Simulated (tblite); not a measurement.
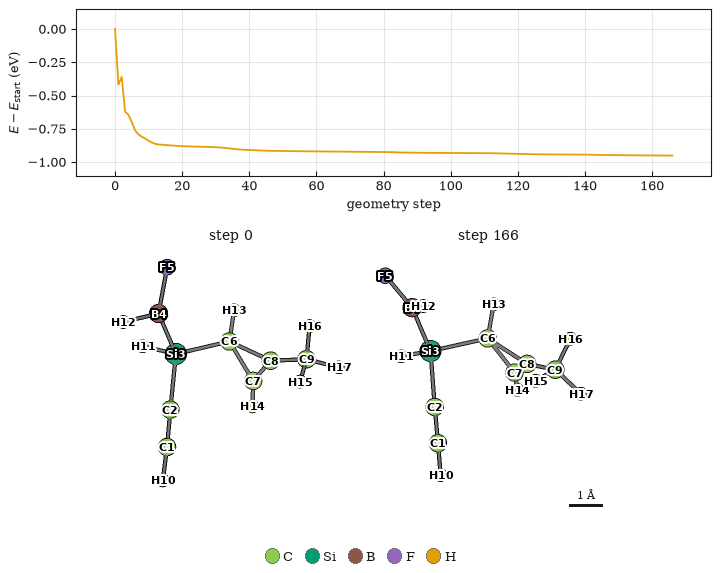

First and last geometry of a relaxation of C6H8BFSi, with the history of the run. The picture is a ball-and-stick view, seen face on.

These are results of GFN2-xTB geometry optimisation, gas phase (tblite 0.8.0), not measurements. 

Q: What do the curves and the structures tell?

A: It converged. After 166 geometry steps the energy has fallen by 0.951 eV. The largest move after the best rigid fit is that of H12, 1.47 Å. Largest moves by element: H 1.47 Å, F 1.30 Å, C 0.43 Å, B 0.28 Å, Si 0.16 Å. Among the contacts that change: B4–F5 1.449 → 1.318 Å, Si3–C6 1.831 → 1.904 Å, C2–Si3 1.806 → 1.861 Å, C7–C8 1.342 → 1.295 Å. Among the angles between lasting bonds that change: Si3–B4–H12 112.8° → 126.7°, B4–Si3–H11 104.0° → 116.0°, C2–Si3–C6 113.9° → 104.7°. Among other motions, torsion angles change about C8–C9 by about 35°, Si3–C6 by about 20°. The run took 3.6 s on 1 thread of Intel(R) Xeon(R) Processor @ 2.70GHz, with other jobs on the host.

| step | E − E(0), eV |
| --- | --- |
| 0 | 0.0000 |
| 1 | -0.4184 |
| 2 | -0.3596 |
| 3 | -0.6218 |
| 4 | -0.6453 |
| 5 | -0.7011 |
| 6 | -0.7631 |
| 7 | -0.7929 |
| 8 | -0.8101 |
| 9 | -0.8238 |
| 10 | -0.8393 |
| 18 | -0.8775 |
| 26 | -0.8850 |
| 35 | -0.9001 |
| 43 | -0.9133 |
| 51 | -0.9176 |
| 59 | -0.9197 |
| 67 | -0.9213 |
| 76 | -0.9238 |
| 84 | -0.9275 |
| 92 | -0.9306 |
| 100 | -0.9321 |
| 109 | -0.9329 |
| 117 | -0.9363 |
| 125 | -0.9417 |
| 133 | -0.9431 |
| 141 | -0.9449 |
| 150 | -0.9485 |
| 158 | -0.9502 |
| 166 | -0.9514 |
